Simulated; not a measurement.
# CH₆BFOSi (SMILES O[SiH2]CBF): what the fields show

The calculation's input:

```
crystal:
  periodic: [false, false, false]
  atoms:
    - {symbol: O, position_ang: [-1.910946, -0.181874, 0.740219]}
    - {symbol: Si, position_ang: [-0.450061, -0.934867, 0.680180]}
    - {symbol: C, position_ang: [0.908601, 0.296156, 0.239496]}
    - {symbol: B, position_ang: [0.669949, 0.826696, -1.184652]}
    - {symbol: F, position_ang: [-0.296981, 1.727795, -1.382527]}
    - {symbol: H, position_ang: [-2.122318, 0.440093, 0.041657]}
    - {symbol: H, position_ang: [-0.443872, -2.041171, -0.317009]}
    - {symbol: H, position_ang: [-0.219982, -1.497492, 2.031184]}
    - {symbol: H, position_ang: [0.824002, 1.083787, 0.996477]}
    - {symbol: H, position_ang: [1.867073, -0.219457, 0.342946]}
    - {symbol: H, position_ang: [1.239934, 0.443434, -2.167471]}
basis:
  gaussian: {orbitals: def2-TZVPP}
hamiltonian: {xc: pbe0, dispersion: d4}
output: {orbitals: {seedname: orbitals}}
```

Run with:

```sh
dft run in.yaml --threads 4 --pin off --events-out ev --progress --plain --max-ram 10444MiB
```

Geometry: PBE0-D4/def2-TZVP.

All numbers below come from RKS PBE0-D4/def2-TZVPP.

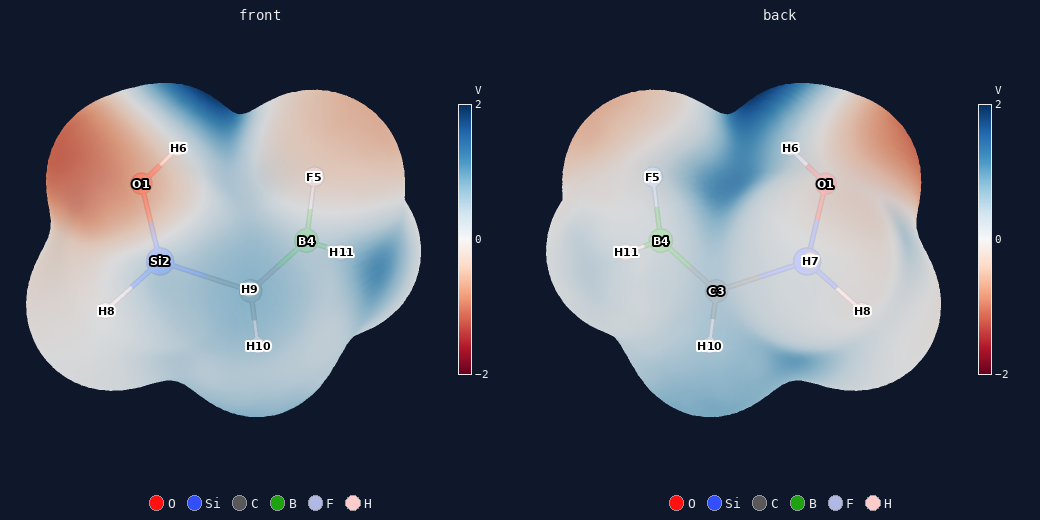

Figure 1. The electrostatic potential painted on the density surface at 0.001 e/bohr³, seen from the front and from behind; the colour scale runs from red (negative) to blue (positive).

Q: Where is the surface potential most negative and most positive?

A: The most negative region (about −1.1 V, or −25 kcal/mol for a unit charge) lies over O1, the most positive (about +1.8 V, or +42 kcal/mol for a unit charge) over H6. O1 is a likely acceptor of a hydrogen bond.

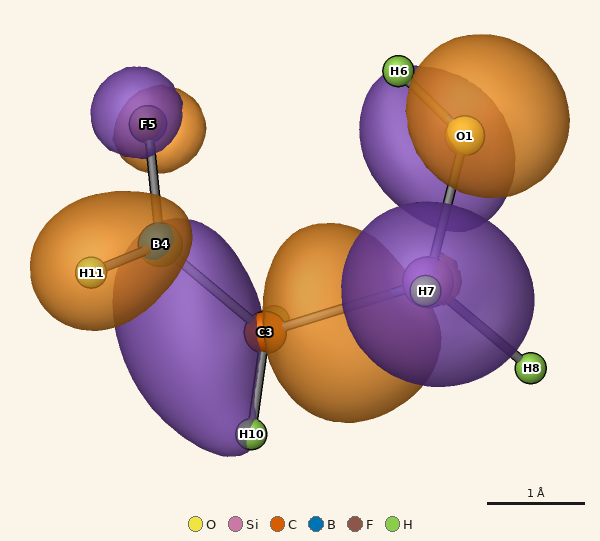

Figure 2. The HOMO at ±0.1 Å⁻³ᐟ² (orange and purple are the two phases), seen at an oblique angle.

Q: What is the character of this orbital?

A: Its weight (Hirshfeld) is mainly on O1 (about 25 %), C3 (about 25 %), Si2 (about 15 %), H7 (about 10 %) and B4 (about 10 %). Its energy is −8.62 eV.

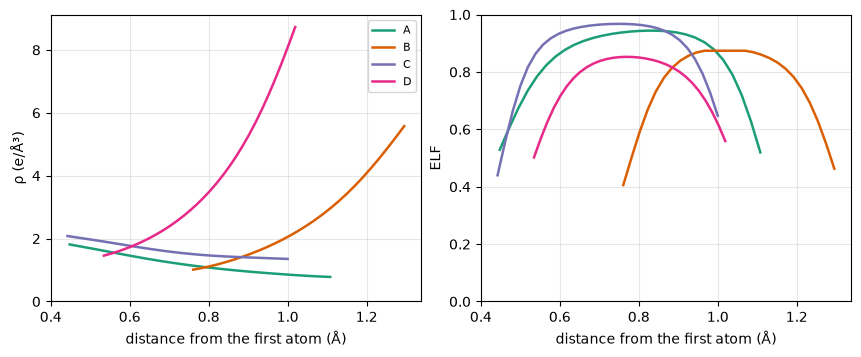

Figure 3. Total electron density and ELF along straight lines between neighbouring atoms. The curves leave out the atomic cores.

Q: Which curve belongs to which contact (B–F, C–B, C–Si and Si–O)? The first atom named is at distance zero.

A: Curve A: C–Si (1.89 Å): the density is about 0.91 e/Å³ at the midpoint; the ELF peaks at about 0.95 between the atoms, as expected for a covalent bond. Curve B: Si–O (1.64 Å): ρ is about 1.2 e/Å³ halfway; the ELF peaks at about 0.85 between the atoms: a polar covalent bond. Curve C: C–B (1.54 Å): ρ at the midpoint is about 1.5 e/Å³; the ELF peaks at about 0.95 between the atoms: localised, covalent bonding. Curve D: B–F (1.34 Å): ρ at the midpoint is about 2.1 e/Å³; the ELF peaks at about 0.85 between the atoms; a shared but strongly polarised pair.

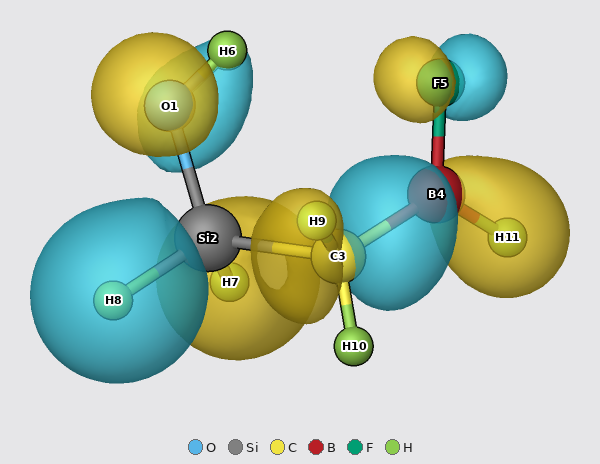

Figure 4. The HOMO−1 at ±0.1 Å⁻³ᐟ² (yellow and cyan are the two phases), seen at a tilt.

Q: Describe this orbital and give its energy.

A: By Hirshfeld shares it lies mainly on Si2 (about 20 %), H8 (about 15 %), O1 (about 15 %), H7 (about 10 %), C3 (about 10 %) and B4 (about 10 %). Its energy is −8.86 eV.

The PBE0-D4/def2-TZVPP single point behind this (11 atoms in its input) took 1.9 s of wall time on 4 threads of Intel Xeon Platinum 8488C. The host was shared with other jobs. The program was a development build.
